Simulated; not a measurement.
# HfBBr2: one candidate of a structure search, part 4 of 4

Where does this trial cell of HfBBr2 go when cell and atoms are let free?

DFT PBE, scalar-relativistic, plane waves, PAW. Earlier steps stand in the parts before.

### Step 5. Final relaxation

The end of the coarse run is made exact in the group found at a tolerance of 0.06 Å and reduced to its primitive cell.

File input.yaml:

```yaml
crystal:
  lattice:
    - [4.8118824281, 0.0, 0.0]
    - [-2.405941214, 4.1672124227, 0.0]
    - [0.0, 0.0, 4.682502068]
  atoms:
    - { symbol: Hf, position: [0.0, 0.0, 0.5] }
    - { symbol: B, position: [0.0, 0.0, 0.0] }
    - { symbol: Br, position: [0.3333333333, 0.6666666667, 0.6880117438] }
    - { symbol: Br, position: [0.6666666667, 0.3333333333, 0.3119882562] }
basis:
  ecutwfc: 420
kpoints:
  mp_grid: { grid: [12, 12, 10] }
hamiltonian:
  xc: pbe
scf:
  occupations: { method: gaussian, width: 0.1 }
output:
  forces: true
  stress: true
  eigenvalues: true
relax:
  adjacent_minimum: "off"
  f_tol: 0.01
  max_steps: 80
  cell: { stress_tol: 0.05 }
```

Launch:

```bash
dft run input.yaml --threads 1 --pin off --max-ram 2048MiB --backend cpu --events-out ev --progress --plain --runs-dir out
```

The program printed:

```text
Warning: RAYON_NUM_THREADS=1 ignored (pool sized by the plan → 1); use --threads N
Engine: dft, x86_64-unknown-linux-gnu
Pseudopotentials: kind: paw
Pseudopotential: Hf, paw, valence charge 26, recommended cutoff 420 eV (normal), Hf.paw
Pseudopotential: B, paw, valence charge 3, recommended cutoff 420 eV (normal), B.paw
Pseudopotential: Br, paw, valence charge 7, recommended cutoff 420 eV (normal), Br.paw
Functional definition: PBE
  parameter kappa = 0.804
  parameter beta = 0.06672455060314922
  exchange = pbe_x(kappa = kappa, mu = beta*pi^2/3)
  correlation = pbe_c(beta = beta)
Crystal: 4 atoms, lattice volume = 93.894 Å³
Basis set: ecut = 420 eV, 1803 PW (Γ), exchange–correlation on 72×72×64 points (8 copies of the dense FFT grid, shifted against one another)
Bands: 26, of which v1, the nominal top of the filled ones, is band 22 counted from 1 (21 counted from 0)
Symmetry: 12 space group operations
Space group: P-3m1 (ITA 164), of the structure as read, at distance tolerance 4.5e-5 Å
k-points: 162 of 1440
Non-local potential: Hf, projectors of the file, l = 0: 3, l = 1: 2, l = 2: 2, l = 3: 3
Non-local potential: B, projectors of the file, l = 0: 2, l = 1: 2, l = 2: 1
Non-local potential: Br, projectors of the file, l = 0: 2, l = 1: 2, l = 2: 2
PAW form: soft (Blöchl's): semilocal exchange-correlation on the pseudo side does not see the compensation charge
PAW one-centre angular grid: Hf, 590 points (default); XC on 64 Gauss nodes
PAW one-centre angular grid: B, 110 points (default); XC on 64 Gauss nodes
PAW one-centre angular grid: Br, 110 points (default); XC on 64 Gauss nodes
Initial density: superposition of atomic densities (neutral atoms: chi_scale 0, normalization atom), corrected by the library's trained network
Initial wavefunctions: pseudopotential atomic-orbital guess
Functional: x = pbe(κ = 0.804, μ = 0.2195149727645171), c = pbe(β = 0.06672455060314922)
SCF iter   1: F=—  HF=-21442.637630 eV  |F-HF|=—  |Δ(HF+E_count)|=         —  Δρ=5.05e-3  dr2=2.92e-2  ethr=1.77e-3  ⟨swp⟩=6.1  Hψ=17905  notcnv=0
preconditioner: auto → LDOS  [metal: Δε(μ)=0.005 eV  Ē_g=10.694 eV  σ=0.100 eV  W_gap=0.03  n_scr=20 (ndim 8)  ℏωp=22.7 eV  f_vac=0.044  D(μ)=3.83/eV (n_scr^D=28)  β→1.0]
SCF iter   2: F=—  HF=-21442.635605 eV  |F-HF|=—  |Δ(HF+E_count)|=   2.02e-3  Δρ=1.85e-3  dr2=7.49e-3  ethr=6.78e-5  ⟨swp⟩=2.0  Hψ=6972  notcnv=0  defer=1
SCF iter   3: F=—  HF=-21442.634734 eV  |F-HF|=—  |Δ(HF+E_count)|=   8.71e-4  Δρ=1.13e-3  dr2=2.14e-3  ethr=1.74e-5  ⟨swp⟩=2.0  Hψ=7037  notcnv=0  defer=1
SCF iter   4: F=—  HF=-21442.634150 eV  |F-HF|=—  |Δ(HF+E_count)|=   5.84e-4  Δρ=3.39e-4  dr2=2.80e-4  ethr=4.97e-6  ⟨swp⟩=2.0  Hψ=6650  notcnv=0  defer=1
SCF iter   5: F=—  HF=-21442.634107 eV  |F-HF|=—  |Δ(HF+E_count)|=   4.30e-5  Δρ=1.07e-4  dr2=2.23e-5  ethr=6.50e-7  ⟨swp⟩=2.0  Hψ=5589  notcnv=0  defer=1
SCF iter   6: F=—  HF=-21442.634112 eV  |F-HF|=—  |Δ(HF+E_count)|=   4.83e-6  Δρ=6.57e-5  dr2=7.52e-6  ethr=5.19e-8  ⟨swp⟩=2.0  Hψ=7474  notcnv=0  defer=1
SCF iter   7: F=—  HF=-21442.634109 eV  |F-HF|=—  |Δ(HF+E_count)|=   2.75e-6  Δρ=3.61e-5  dr2=1.45e-6  ethr=1.75e-8  ⟨swp⟩=2.0  Hψ=7523  notcnv=0  defer=1
SCF iter   8: F=—  HF=-21442.634109 eV  |F-HF|=—  |Δ(HF+E_count)|=   3.81e-7  Δρ=1.45e-5  dr2=3.40e-7  ethr=3.38e-9  ⟨swp⟩=2.2  Hψ=7049  notcnv=0  defer=1
SCF iter   9: F=-21442.634109 eV  HF=-21442.634109 eV  |F-HF|=3.07e-9  |Δ(HF+E_count)|=   8.90e-9  Δρ=2.87e-6  dr2=1.02e-8  ethr=2.33e-10  ⟨swp⟩=6.0  Hψ=16670  notcnv=0
SCF 1 converged in 9 iterations: F = -21442.634109 eV  dr2 = 1.02e-8
relax step   1: F+E_penalty+E_count = -21442.63410896 eV  Δ(F+E_penalty+E_count) = +0.000e0 eV  max|allowed force component| = 5.418e-2 eV/Å  Δτ_max = 0.0000 Å  P = -0.475 GPa  Ω = 93.894 Å³  (9 SCF iters, dr2 threshold 1.00e-7 eV, accepted)
Crystal: 4 atoms, lattice volume = 93.436 Å³
Initial density: handed on by an earlier stage of this run
Initial wavefunctions: those handed on with the density
iter 1 solved again at ethr=2.00e-5 eV; its pass at ethr=3.10e-3 eV (dr2=8.59e-3 eV) is discarded
SCF iter   1: F=—  HF=-21442.643984 eV  |F-HF|=—  |Δ(HF+E_count)|=         —  Δρ=1.95e-3  dr2=8.54e-3  ethr=2.00e-5  ⟨swp⟩=1.3  Hψ=22387  notcnv=0
preconditioner: auto → LDOS  [metal: Δε(μ)=0.002 eV  Ē_g=10.696 eV  σ=0.100 eV  W_gap=0.01  n_scr=20 (ndim 8)  ℏωp=22.7 eV  f_vac=0.044  D(μ)=3.70/eV (n_scr^D=26)  β→1.0]
SCF iter   2: F=—  HF=-21442.642381 eV  |F-HF|=—  |Δ(HF+E_count)|=   1.60e-3  Δρ=1.17e-3  dr2=1.89e-3  ethr=1.99e-5  ⟨swp⟩=2.0  Hψ=5741  notcnv=0
SCF iter   3: F=—  HF=-21442.641999 eV  |F-HF|=—  |Δ(HF+E_count)|=   3.82e-4  Δρ=6.08e-4  dr2=9.50e-4  ethr=4.39e-6  ⟨swp⟩=2.0  Hψ=7052  notcnv=0
SCF iter   4: F=—  HF=-21442.641825 eV  |F-HF|=—  |Δ(HF+E_count)|=   1.73e-4  Δρ=3.17e-4  dr2=2.08e-4  ethr=2.21e-6  ⟨swp⟩=2.2  Hψ=7135  notcnv=0
SCF iter   5: F=—  HF=-21442.641740 eV  |F-HF|=—  |Δ(HF+E_count)|=   8.54e-5  Δρ=1.28e-4  dr2=3.05e-5  ethr=4.84e-7  ⟨swp⟩=2.0  Hψ=6964  notcnv=0
SCF iter   6: F=—  HF=-21442.641737 eV  |F-HF|=—  |Δ(HF+E_count)|=   2.69e-6  Δρ=4.54e-5  dr2=3.26e-6  ethr=7.09e-8  ⟨swp⟩=2.3  Hψ=5651  notcnv=0
SCF iter   7: F=—  HF=-21442.641737 eV  |F-HF|=—  |Δ(HF+E_count)|=   2.12e-9  Δρ=1.63e-5  dr2=4.87e-7  ethr=7.59e-9  ⟨swp⟩=2.1  Hψ=5688  notcnv=0
SCF iter   8: F=-21442.641737 eV  HF=-21442.641737 eV  |F-HF|=7.00e-9  |Δ(HF+E_count)|=   1.11e-7  Δρ=3.78e-6  dr2=1.97e-8  ethr=9.30e-10  ⟨swp⟩=5.7  Hψ=17894  notcnv=0
SCF 2 converged in 8 iterations: F = -21442.641737 eV  dr2 = 1.97e-8
relax step   2: F+E_penalty+E_count = -21442.64173715 eV  Δ(F+E_penalty+E_count) = -7.628e-3 eV  max|allowed force component| = 9.749e-3 eV/Å  Δτ_max = 0.0268 Å  P = +0.199 GPa  Ω = 93.436 Å³  energy of the carried Pulay correction = +1.019e-4 eV  (8 SCF iters, dr2 threshold 4.00e-7 eV, accepted)
Crystal: 4 atoms, lattice volume = 94.105 Å³
Basis set: ecut = 420 eV, 1833 PW (Γ), exchange–correlation on 72×72×64 points (8 copies of the dense FFT grid, shifted against one another)
iter 1 solved again at ethr=6.12e-6 eV; its pass at ethr=3.10e-3 eV (dr2=2.63e-3 eV) is discarded
SCF iter   1: F=—  HF=-21442.642797 eV  |F-HF|=—  |Δ(HF+E_count)|=         —  Δρ=9.73e-4  dr2=2.58e-3  ethr=6.12e-6  ⟨swp⟩=2.3  Hψ=21895  notcnv=0
preconditioner: auto → LDOS  [metal: Δε(μ)=0.006 eV  Ē_g=10.696 eV  σ=0.100 eV  W_gap=0.03  n_scr=20 (ndim 8)  ℏωp=22.6 eV  f_vac=0.048  D(μ)=3.73/eV (n_scr^D=26)  β→1.0]
SCF iter   2: F=—  HF=-21442.642175 eV  |F-HF|=—  |Δ(HF+E_count)|=   6.23e-4  Δρ=5.28e-4  dr2=3.93e-4  ethr=6.00e-6  ⟨swp⟩=2.0  Hψ=5782  notcnv=0
SCF iter   3: F=—  HF=-21442.642107 eV  |F-HF|=—  |Δ(HF+E_count)|=   6.78e-5  Δρ=2.83e-4  dr2=1.48e-4  ethr=9.14e-7  ⟨swp⟩=2.0  Hψ=7077  notcnv=0
SCF iter   4: F=—  HF=-21442.642077 eV  |F-HF|=—  |Δ(HF+E_count)|=   2.99e-5  Δρ=1.14e-4  dr2=2.16e-5  ethr=3.45e-7  ⟨swp⟩=2.0  Hψ=6741  notcnv=0
SCF iter   5: F=—  HF=-21442.642077 eV  |F-HF|=—  |Δ(HF+E_count)|=   6.15e-7  Δρ=4.62e-5  dr2=4.10e-6  ethr=5.03e-8  ⟨swp⟩=2.0  Hψ=7271  notcnv=0
SCF iter   6: F=—  HF=-21442.642076 eV  |F-HF|=—  |Δ(HF+E_count)|=   8.74e-7  Δρ=1.40e-5  dr2=2.74e-7  ethr=9.54e-9  ⟨swp⟩=2.0  Hψ=7211  notcnv=0
SCF iter   7: F=-21442.642076 eV  HF=-21442.642076 eV  |F-HF|=6.63e-8  |Δ(HF+E_count)|=   5.75e-8  Δρ=6.29e-6  dr2=8.54e-8  ethr=2.94e-10  ⟨swp⟩=5.7  Hψ=18438  notcnv=0
SCF 3 converged in 7 iterations: F = -21442.642076 eV  dr2 = 8.54e-8
relax step   3: F+E_penalty+E_count = -21442.64207574 eV  Δ(F+E_penalty+E_count) = -3.386e-4 eV  max|allowed force component| = 5.560e-4 eV/Å  Δτ_max = 0.0150 Å  P = -0.052 GPa  Ω = 94.105 Å³  energy of the carried Pulay correction = -4.682e-5 eV  (7 SCF iters, dr2 threshold 1.26e-7 eV, accepted)
Crystal: 4 atoms, lattice volume = 93.989 Å³
Basis set: ecut = 420 eV, 1821 PW (Γ), exchange–correlation on 72×72×64 points (8 copies of the dense FFT grid, shifted against one another)
iter 1 solved again at ethr=1.67e-7 eV; its pass at ethr=3.10e-3 eV (dr2=7.18e-5 eV) is discarded
SCF iter   1: F=—  HF=-21442.642136 eV  |F-HF|=—  |Δ(HF+E_count)|=         —  Δρ=1.56e-4  dr2=7.06e-5  ethr=1.67e-7  ⟨swp⟩=2.5  Hψ=21668  notcnv=0
preconditioner: auto → LDOS  [metal: Δε(μ)=0.003 eV  Ē_g=10.700 eV  σ=0.100 eV  W_gap=0.02  n_scr=20 (ndim 8)  ℏωp=22.7 eV  f_vac=0.047  D(μ)=3.71/eV (n_scr^D=26)  β→1.0]
SCF iter   2: F=—  HF=-21442.642127 eV  |F-HF|=—  |Δ(HF+E_count)|=   8.92e-6  Δρ=7.85e-5  dr2=8.38e-6  ethr=1.64e-7  ⟨swp⟩=2.0  Hψ=5620  notcnv=0
SCF iter   3: F=—  HF=-21442.642123 eV  |F-HF|=—  |Δ(HF+E_count)|=   4.14e-6  Δρ=4.73e-5  dr2=4.12e-6  ethr=1.95e-8  ⟨swp⟩=2.0  Hψ=7342  notcnv=0
SCF iter   4: F=—  HF=-21442.642122 eV  |F-HF|=—  |Δ(HF+E_count)|=   1.05e-6  Δρ=1.75e-5  dr2=2.04e-7  ethr=9.59e-9  ⟨swp⟩=2.0  Hψ=7618  notcnv=0
SCF iter   5: F=—  HF=-21442.642122 eV  |F-HF|=—  |Δ(HF+E_count)|=   1.74e-7  Δρ=6.72e-6  dr2=5.10e-8  ethr=4.73e-10  ⟨swp⟩=2.0  Hψ=7573  notcnv=0
SCF iter   6: F=-21442.642122 eV  HF=-21442.642122 eV  |F-HF|=7.24e-10  |Δ(HF+E_count)|=   1.42e-8  Δρ=1.84e-6  dr2=2.91e-9  ethr=2.05e-11  ⟨swp⟩=3.4  Hψ=19526  notcnv=0
SCF 4 converged in 6 iterations: F = -21442.642122 eV  dr2 = 2.91e-9
relax step   4: F+E_penalty+E_count = -21442.64212179 eV  Δ(F+E_penalty+E_count) = -4.605e-5 eV  max|allowed force component| = 4.565e-4 eV/Å  Δτ_max = 0.0014 Å  P = +0.001 GPa  Ω = 93.989 Å³  energy of the carried Pulay correction = -2.102e-5 eV  (6 SCF iters, dr2 threshold 8.83e-9 eV, accepted)
Initial wavefunctions: pseudopotential atomic-orbital guess (no wavefunctions were taken with the density)
iter 1 solved again at ethr=1.90e-7 eV; its pass at ethr=3.10e-3 eV (dr2=8.19e-5 eV) is discarded
SCF iter   1: F=—  HF=-21442.642088 eV  |F-HF|=—  |Δ(HF+E_count)|=         —  Δρ=1.31e-5  dr2=1.82e-8  ethr=1.90e-7  ⟨swp⟩=4.3  Hψ=32360  notcnv=0
eigensolver tolerance schedule: the retry pair's looser diagonalisation over-reported the residual by 4498.57 of it (diagonalisation noise at 0.38 of the residual, at the tolerance the schedule requests for it); recorded, not acted on — ethr = c·dr2/N_el stays at c = 1.0e-1
preconditioner: auto → LDOS  [metal: Δε(μ)=0.002 eV  Ē_g=10.700 eV  σ=0.100 eV  W_gap=0.01  n_scr=20 (ndim 8)  ℏωp=22.7 eV  f_vac=0.047  D(μ)=3.71/eV (n_scr^D=26)  β→1.0]
SCF iter   2: F=—  HF=-21442.642096 eV  |F-HF|=—  |Δ(HF+E_count)|=   7.67e-6  Δρ=2.07e-6  dr2=7.55e-9  ethr=4.23e-11  ⟨swp⟩=3.6  Hψ=11155  notcnv=0
SCF iter   3: F=—  HF=-21442.642096 eV  |F-HF|=—  |Δ(HF+E_count)|=   3.17e-9  Δρ=1.51e-6  dr2=1.37e-9  ethr=1.76e-11  ⟨swp⟩=2.0  Hψ=7745  notcnv=0
SCF iter   4: F=—  HF=-21442.642096 eV  |F-HF|=—  |Δ(HF+E_count)|=   1.43e-9  Δρ=6.06e-7  dr2=6.22e-10  ethr=3.18e-12  ⟨swp⟩=2.2  Hψ=7843  notcnv=0
SCF iter   5: F=—  HF=-21442.642096 eV  |F-HF|=—  |Δ(HF+E_count)|=  5.09e-11  Δρ=3.63e-7  dr2=2.58e-10  ethr=1.45e-12  ⟨swp⟩=2.8  Hψ=6748  notcnv=0
SCF iter   6: F=-21442.642096 eV  HF=-21442.642096 eV  |F-HF|=1.46e-11  |Δ(HF+E_count)|=  3.64e-11  Δρ=1.05e-7  dr2=1.93e-11  ethr=1.00e-12  ⟨swp⟩=3.8  Hψ=16856  notcnv=0
SCF 5 converged in 6 iterations: F = -21442.642096 eV  dr2 = 1.93e-11
relax step   5: F+E_penalty+E_count = -21442.64209606 eV  Δ(F+E_penalty+E_count) = +2.573e-5 eV  max|allowed force component| = 4.554e-4 eV/Å  Δτ_max = 0.0000 Å  P = +0.002 GPa  Ω = 93.989 Å³  stress off target by 1.59e-3 GPa  SCF on the basis re-selected at this cell (its energy is not comparable with the rows above)  (6 SCF iters)
basis re-selected at this cell: Δ(F+E_penalty+E_count) = +2.573e-5 eV, ΔP = +0.000 GPa vs the last step (what re-selecting the basis moved, of the pressure what is left beyond the Pulay correction that the steps carried, after the strain that the cell walked since its last selection, with what the two solves' SCF thresholds leave and, on support functions, any second-order correction that the steps lacked; it is no measure of the basis error at this ecutwfc). This SCF's stress stands 1.59e-3 GPa from its target on what of the cell is left free (relax.cell.stress_tol is 5.00e-2 GPa) and its largest allowed force component is 4.55e-4 eV/Å (relax.f_tol is 1.00e-2 eV/Å): within both
SCF converged after 6 iterations
Free energy (F): -21442.642096 eV
Harris-Foulkes:  -21442.642096 eV  (|F-HF|=1.46e-11)
Internal energy: -21442.623529 eV  (E = F + TS)
E sigma→0 (E₀):  -21442.632813 eV
Entropy (-TS):   -0.018567 eV (-4.642 meV/atom)
Fermi energy:    8.700716 eV
--- Per-component energies (eV) ---
  E_band       = -255.065350
  E_kinetic    = 726.646135
  E_local      = -8043.566378  (includes V_loc(G=0)·N_el)
  E_nonlocal   = -1088.948746
  E_hartree    = 3627.395151
  E_xc         = -855.796331
  E_vxc        = -504.614846  (∫ρ·V_xc dr)
  E_paw        = -11498.039054  (= ΣΔE_a)
  E_vpaw       = 1400.628381  (= ΣTr[D̂ρ^β])
  E_aug_tail   = -0.000003  (compensation charges beyond the density's cutoff)
  E_ewald      = -4310.314303
  E_smearing   = -0.018567  (= −TS)
  E_closure    = 0.000000  (closes the sum)
  Σ components = -21442.642096   (vs F -21442.642096, Δ=0.00e0)
--- Forces (eV/Å), atoms counted from 1 ---
  atom   1  Hf     0.00000000    -0.00000000     0.00000000
  atom   2  B      0.00000000     0.00000000     0.00000000
  atom   3  Br     0.00000000     0.00000000     0.00045537
  atom   4  Br    -0.00000000    -0.00000000    -0.00045537
  max |Σ_I F_I| component: 3.70e-17 eV/Å
--- Stress (GPa, compression-positive) ---
        0.001495      -0.000000      -0.000000
        0.000000       0.001495      -0.000000
       -0.000000      -0.000000       0.001590
  P = ⅓ Tr σ = 0.0015 GPa (0.015 kbar)
--- Band table (eV; the first three rows and the last of 162) ---
  k-point 0: bands = ["-54.2135", "-23.0041", "-23.0041", "-22.5829", "-8.1902", "-6.8925", "-4.2900", "-4.2774", "-4.1926", "-4.1926", "-4.1199", "-4.1199", "-4.1009", "2.0412", "2.8471", "2.8471", "4.5101", "4.9485", "4.9485", "5.5371", "9.5935", "9.5935", "9.6324", "10.1103", "10.1103", "11.0270"]
  k-point 1: bands = ["-54.2135", "-23.0040", "-23.0040", "-22.5831", "-8.1768", "-6.9045", "-4.2900", "-4.2776", "-4.1926", "-4.1926", "-4.1197", "-4.1197", "-4.1013", "2.1037", "2.8567", "2.8567", "4.5078", "4.9508", "4.9508", "5.4721", "9.0735", "9.0735", "9.3186", "10.7087", "10.7087", "11.1101"]
  k-point 2: bands = ["-54.2135", "-23.0038", "-23.0038", "-22.5838", "-8.1403", "-6.9373", "-4.2900", "-4.2782", "-4.1927", "-4.1927", "-4.1191", "-4.1191", "-4.1023", "2.2783", "2.8819", "2.8819", "4.5028", "4.9596", "4.9596", "5.3279", "8.4661", "8.4661", "8.5461", "11.2978", "11.5355", "11.5355"]
  k-point 161: bands = ["-54.2135", "-23.0108", "-23.0108", "-22.5838", "-7.4549", "-7.4549", "-4.2967", "-4.2927", "-4.1896", "-4.1896", "-4.1174", "-4.1174", "-4.1067", "2.1782", "2.8397", "2.8397", "2.9914", "5.4875", "5.4875", "6.2723", "6.6132", "8.4801", "8.4801", "10.5877", "10.5877", "11.9162"]
--- Relaxed structure (4 steps of the walk, 4 accepted, 1 SCFs on fresh bases) ---
  F+E_penalty+E_count = -21442.64209606 eV   max|allowed force component| = 4.554e-4 eV/Å   (the final SCF, on the basis selected at the relaxed cell)
  cell:  # Å, volume = 93.9890 Å³
    - [4.843032651688041, -2.90542960220065e-11, 3.440749586983852e-33]
    - [-2.421516325818859, 4.194189307733883, 1.6313828529739038e-34]
    - [4.100555460479699e-33, 2.3809676867301482e-33, 4.627129572049079]
  atoms:
    - { symbol: Hf, position: [-4.158734465063126e-34, -2.7922326889395777e-35, 0.5] }
    - { symbol: B, position: [1.0561475492460705e-34, 1.4442582873066917e-35, 1.852346727011426e-19] }
    - { symbol: Br, position: [0.33333333333333326, 0.6666666666666666, 0.6794057910436779] }
    - { symbol: Br, position: [0.6666666666666666, 0.33333333333333326, 0.32059420895632207] }
```

It took 62 s on 1 thread of Intel Xeon 6975P-C (Granite Rapids), shared host; peak memory 0.66 GiB.

Step by step:

```csv
step,E - E(step 1) (eV/cell),largest force component (eV/Å),pressure (GPa),volume (Å³)
1,0.0000,0.0542,-0.47,93.89
2,-0.0076,0.0097,0.20,93.44
3,-0.0080,0.0006,-0.05,94.11
4,-0.0080,0.0005,0.00,93.99
5,-0.0080,0.0005,0.00,93.99
```

Step 1 is the start. Step 5 repeats the geometry before it on a plane-wave basis chosen anew for that cell, so its energy need not be comparable with the rows above.

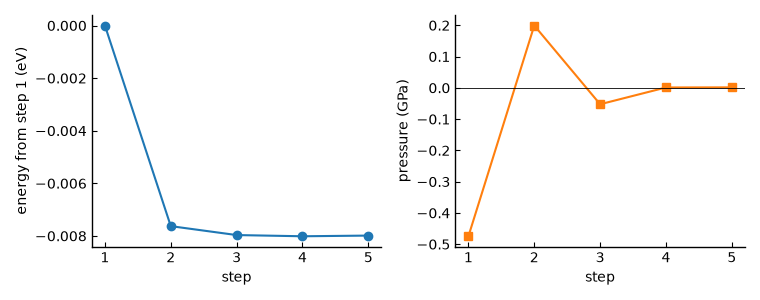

Energy and pressure along the relaxation.

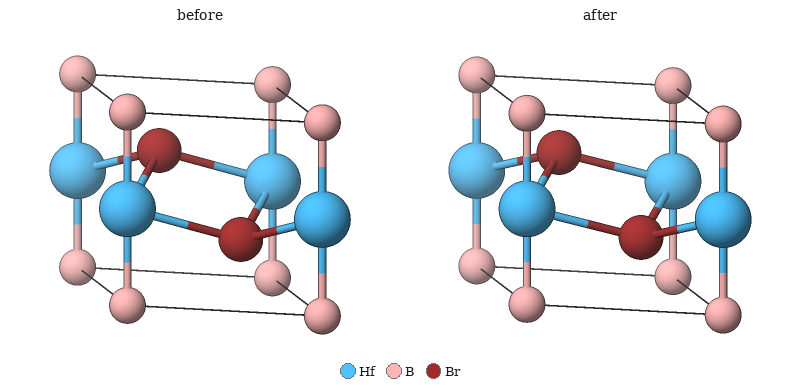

Before and after, at one scale. The change is too small to see at this scale.

|  | before | after | change |
| --- | --- | --- | --- |
| a (Å) | 4.812 | 4.843 | +0.6 % |
| b (Å) | 4.812 | 4.843 | +0.6 % |
| c (Å) | 4.683 | 4.627 | -1.2 % |
| volume (Å³/atom) | 23.47 | 23.50 | +0.1 % |
| shortest distance (Å) | 2.341 | 2.314 | -1.2 % |
| space group (0.01 Å) | P-3m1 | P-3m1 | same |

The run keeps the 12 symmetry operations of the start, so it could not have lowered the symmetry.

### Step 6. Results

This closing draws on all 4 parts. Changes of volume or cell count from the first structure of part 1.

| quantity | value |
| --- | --- |
| symmetry at the end (tolerance 0.05 Å) | space group P-3m1 (No. 164) |
| conventional cell | a = 4.843 Å, b = 4.843 Å, c = 4.627 Å, α = 90.00°, β = 90.00°, γ = 120.00° |
| volume | 23.50 Å³/atom |
| energy over the elements | +0.25 eV/atom |
| gap on the mesh | none (metal) |

What this shows: The space group P-3m1 (No. 164) is kept, and the volume per atom shrinks by 38.5 % from the first guess. With a positive formation energy it can't be a ground state. No finished test with a distortion of lower symmetry is shown, so the end may be a saddle point. Spin-orbit coupling is left out for Hf. The final runs have no spin polarisation, so no magnetic state was tried and one may lie lower.
